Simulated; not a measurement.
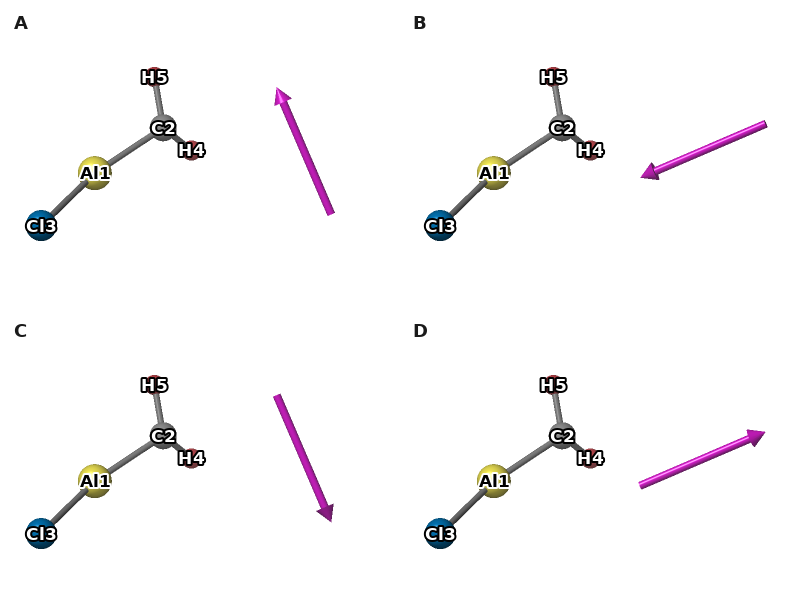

The same molecule four times, each with an arrow. The geometry was computed by an optimisation with PBE0-D4/def2-TZVP. Level of theory: RKS PBE0-D4/def2-TZVP.

Question: Which arrow points along the dipole moment, from the negative to the positive end?

Answer: B. The dipole moment is 1.39 D; it points from the side of H4, H5 to the side of Cl3 (the outermost atoms at the two ends).

Run time: a run of the PBE0-D4/def2-TZVP vibrational analysis behind this (5 atoms in its input) needed 29 s of wall time on 4 threads of Arm Neoverse N1. The host was shared, so the time is rough. The program was a development build.
